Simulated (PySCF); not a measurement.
**What a change does: NMR shielding calculation on C2H6Cl2Si**

System: C2H6Cl2Si (Dimethyldichlorosilane).
Method of run 1: GIAO PBE0/cc-pVDZ NMR shielding, non-relativistic, gas phase (PySCF 2.14.0).

The geometry comes from this level: PBE0-D3(BJ)/def2-SVP. Text and figures count atoms from 1; the logs count them from 0 in places.

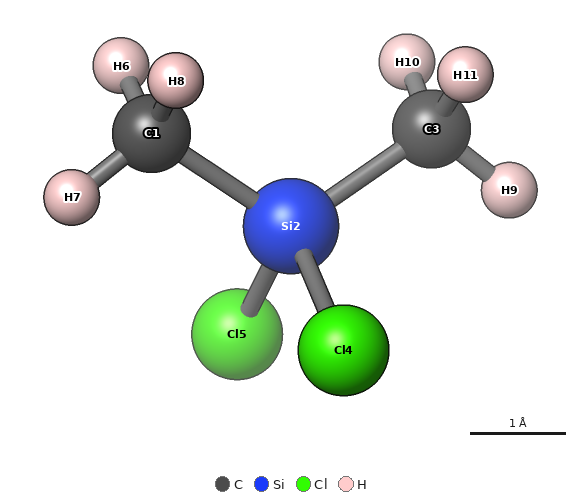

The structure as given in the input (ball-and-stick view, seen at a tilt; atoms are numbered from 1 in the order of the input).

## Input, run 1
```
{"job": {"kind": "nmr", "xc": "PBE0", "basis": "cc-pVDZ", "pop": true}, "charge": 0, "multiplicity": 1}
C      1.458250    -0.575659    -0.373541
Si     0.047339     0.605201    -0.121481
C     -1.518574    -0.174610     0.502643
Cl     0.646983     2.053304     1.233859
Cl    -0.350743     1.557799    -1.918646
H      1.177420    -1.368787    -1.083329
H      2.334314    -0.043803    -0.772613
H      1.739447    -1.041324     0.583583
H     -2.309783     0.581874     0.608465
H     -1.867667    -0.949788    -0.196775
H     -1.346146    -0.638867     1.485915
```

The first line tells a small driver script what to run in PySCF; the rest is the geometry in Å.

Hardware: 1 CPU thread, shared host.

## Output (run 1)
```
coarse grid: 10768 points
cycle   1  E = -1289.2547118793  dE =  3.118e-01  |g| = 4.585e-01  |ddm| = 5.612e+00
cycle   2  E = -1289.2539416549  dE =  7.702e-04  |g| = 4.641e-01  |ddm| = 2.143e+00
cycle   3  E = -1289.3124202159  dE = -5.848e-02  |g| = 3.475e-02  |ddm| = 1.056e+00
cycle   4  E = -1289.3127513027  dE = -3.311e-04  |g| = 9.387e-03  |ddm| = 1.012e-01
cycle   5  E = -1289.3127743320  dE = -2.303e-05  |g| = 3.689e-03  |ddm| = 2.660e-02
cycle   6  E = -1289.3127782942  dE = -3.962e-06  |g| = 2.490e-04  |ddm| = 8.259e-03
final grid: 90072 points
cycle   7  E = -1289.3359452885  dE = -9.234e-06  |g| = 6.431e-03  |ddm| = 3.987e-02
cycle   8  E = -1289.3359424384  dE =  2.850e-06  |g| = 7.250e-03  |ddm| = 2.416e-02
cycle   9  E = -1289.3359562252  dE = -1.379e-05  |g| = 4.449e-04  |ddm| = 1.293e-02
cycle  10  E = -1289.3359562825  dE = -5.738e-08  |g| = 6.550e-05  |ddm| = 1.182e-03
cycle  11  E = -1289.3359562836  dE = -1.042e-09  |g| = 3.034e-05  |ddm| = 2.390e-04
cycle  12  E = -1289.3359562839  dE = -2.835e-10  |g| = 2.818e-06  |ddm| = 7.950e-05
converged SCF energy = -1289.3359562839

GIAO shielding tensors (ppm)
atom      isotropic    diamagn.    paramagn.     s11        s22        s33       span
  0 C      189.171     246.054     -56.883    179.265    187.236    201.012     21.747
  1 Si     369.905     883.399    -513.494    363.532    364.286    381.897     18.365
  2 C      189.249     246.057     -56.809    179.336    187.352    201.058     21.722
  3 Cl     901.036    1148.823    -247.787    798.304    904.087   1000.716    202.412
  4 Cl     901.298    1148.786    -247.487    802.566    900.747   1000.583    198.017
  5 H       30.809      29.618       1.191     26.898     28.193     37.337     10.440
  6 H       30.500      28.250       2.251     26.849     28.342     36.311      9.462
  7 H       30.809      29.586       1.223     26.855     28.306     37.266     10.411
  8 H       30.499      28.245       2.253     26.839     28.315     36.342      9.503
  9 H       30.810      29.607       1.202     26.891     28.211     37.327     10.436
 10 H       30.807      29.595       1.212     26.859     28.289     37.272     10.413
```

For run 2 the input was changed thus:
```diff
-"basis": "cc-pVDZ"
+"basis": "IGLO-III"
```

Predict how the results change.

The total energy of run 2 is 35.0 kcal/mol lower, which measures the change of settings and not a stability. The LUMO goes from 1.07 to 0.55 eV. The dipole moment goes from 2.69 to 2.26 D. Of all shieldings, the largest change is that of Si2, by −66.9 ppm. The SCF takes 13 iterations against 12. The basis functions go from 112 to 262.

## Output (run 2)
```
coarse grid: 10768 points
cycle   1  E = -1289.3139231512  dE =  1.435e-01  |g| = 5.249e-01  |ddm| = 2.515e+00
cycle   2  E = -1289.3119924513  dE =  1.931e-03  |g| = 5.071e-01  |ddm| = 8.236e-01
cycle   3  E = -1289.3704121108  dE = -5.842e-02  |g| = 5.750e-02  |ddm| = 3.991e-01
cycle   4  E = -1289.3709618942  dE = -5.498e-04  |g| = 2.323e-02  |ddm| = 6.577e-02
cycle   5  E = -1289.3710876013  dE = -1.257e-04  |g| = 4.473e-03  |ddm| = 2.321e-02
cycle   6  E = -1289.3710916929  dE = -4.092e-06  |g| = 2.230e-03  |ddm| = 5.233e-03
final grid: 90072 points
cycle   7  E = -1289.3917299953  dE = -8.199e-05  |g| = 8.238e-03  |ddm| = 3.653e-02
cycle   8  E = -1289.3917234000  dE =  6.595e-06  |g| = 9.505e-03  |ddm| = 1.119e-02
cycle   9  E = -1289.3917457722  dE = -2.237e-05  |g| = 7.873e-04  |ddm| = 6.067e-03
cycle  10  E = -1289.3917458704  dE = -9.816e-08  |g| = 2.728e-04  |ddm| = 8.902e-04
cycle  11  E = -1289.3917458869  dE = -1.648e-08  |g| = 7.411e-05  |ddm| = 2.539e-04
cycle  12  E = -1289.3917458882  dE = -1.316e-09  |g| = 8.712e-06  |ddm| = 6.768e-05
cycle  13  E = -1289.3917458882  dE = -1.637e-11  |g| = 1.647e-06  |ddm| = 1.083e-05
converged SCF energy = -1289.3917458882

GIAO shielding tensors (ppm)
atom      isotropic    diamagn.    paramagn.     s11        s22        s33       span
  0 C      175.501     252.080     -76.579    165.242    172.607    188.654     23.412
  1 Si     303.027     884.658    -581.631    289.605    294.912    324.565     34.959
  2 C      175.594     252.057     -76.462    165.328    172.748    188.708     23.380
  3 Cl     859.504    1150.114    -290.610    745.333    839.211    993.967    248.633
  4 Cl     860.107    1150.068    -289.961    748.861    837.182    994.277    245.416
  5 H       30.867      29.632       1.235     27.013     28.470     37.118     10.105
  6 H       30.519      28.171       2.348     26.941     28.655     35.961      9.020
  7 H       30.860      29.590       1.270     26.955     28.591     37.034     10.079
  8 H       30.518      28.158       2.361     26.931     28.628     35.996      9.065
  9 H       30.866      29.618       1.248     27.004     28.489     37.105     10.101
 10 H       30.860      29.596       1.263     26.962     28.573     37.044     10.083
```

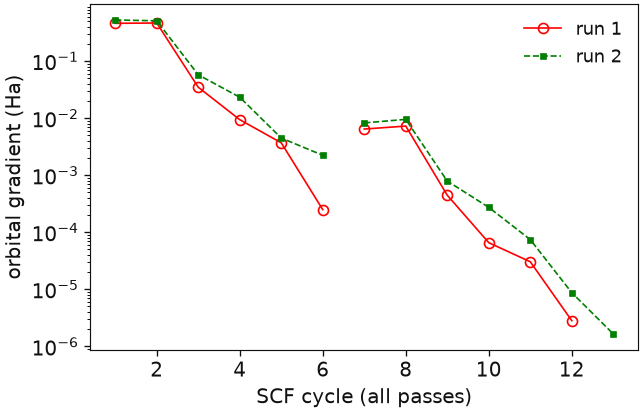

Convergence of the two runs: orbital gradient against the SCF cycle. A break in a curve parts two SCF passes (coarse and final grid). Run 1 takes 12 cycles in all, and run 2 takes 13.

## The two runs side by side

```csv
quantity,run 1,run 2
outcome,converged,converged
total energy (hartree),−1289.335956,−1289.391746
HOMO (eV),−8.54,−8.58
LUMO (eV),1.07,0.55
dipole moment (D),2.69,2.26
shielding of C1 (ppm),189.2,175.5
shielding of Si2 (ppm),369.9,303.0
shielding of C3 (ppm),189.2,175.6
shielding of Cl4 (ppm),901.0,859.5
shielding of Cl5 (ppm),901.3,860.1
shielding of H6 (ppm),30.8,30.9
shielding of H10 (ppm),30.8,30.9
SCF iterations,12,13
basis functions,112,262
wall time (shared host),8 s,25 s
```
